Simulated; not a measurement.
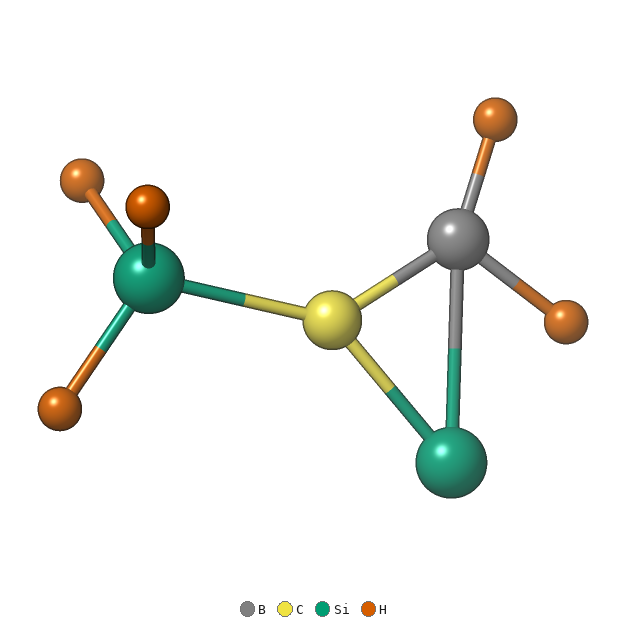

The geometry was computed by an optimisation with PBE0-D4/def2-TZVP. No frequency run is at hand to confirm it as a minimum. Level of theory: RKS PBE0-D4/def2-TZVPP.

### Give the dispersion correction at this level.

−18.3 kJ/mol.

### Estimate the LUMO energy (Kohn–Sham orbital).

−1.86 eV.

### Estimate the HOMO energy (Kohn–Sham orbital).

−7.35 eV.

Time and hardware: the PBE0-D4/def2-TZVPP run behind this (9 atoms in its input) took 3.9 s of wall time on 2 threads of Arm Neoverse V1. The host was shared with other jobs. The program was a development build.
